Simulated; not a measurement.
```sh
dft run in.yaml --threads 2 --pin off --events-out ev --progress --plain --max-ram 4352MiB
```

```yaml
crystal:
  periodic: [false, false, false]
  atoms:
    - {symbol: C, position_ang: [-0.307247, 1.951189, -0.208723]}
    - {symbol: Si, position_ang: [-1.396048, 0.573322, -0.818683]}
    - {symbol: C, position_ang: [-0.147516, -0.869594, -0.151729]}
    - {symbol: N, position_ang: [0.410031, -1.826184, 0.142955]}
    - {symbol: H, position_ang: [-0.768893, 2.910811, -0.449449]}
    - {symbol: H, position_ang: [-0.153537, 1.895389, 0.877061]}
    - {symbol: H, position_ang: [0.690637, 1.914219, -0.665038]}
    - {symbol: H, position_ang: [0.901138, -2.667406, 0.402326]}
basis:
  gaussian: {orbitals: def2-TZVPP}
total_charge: 1
hamiltonian: {xc: {name: wB97M-V}}
```

Work out the structure from the coordinates.

The species is C2H4NSi(+). The point group is Cs. Coordination, clear cases only: 1 C tetrahedral; 1 Si bent; 1 N linear.

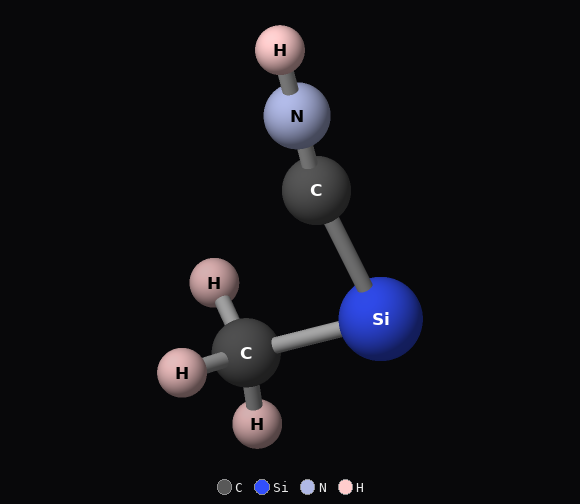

The wB97M-V/def2-TZVPP run behind this (8 atoms in its input) took 6.5 s of wall time on 2 threads of AMD EPYC 7R43. The host was shared, and the program was a development build.
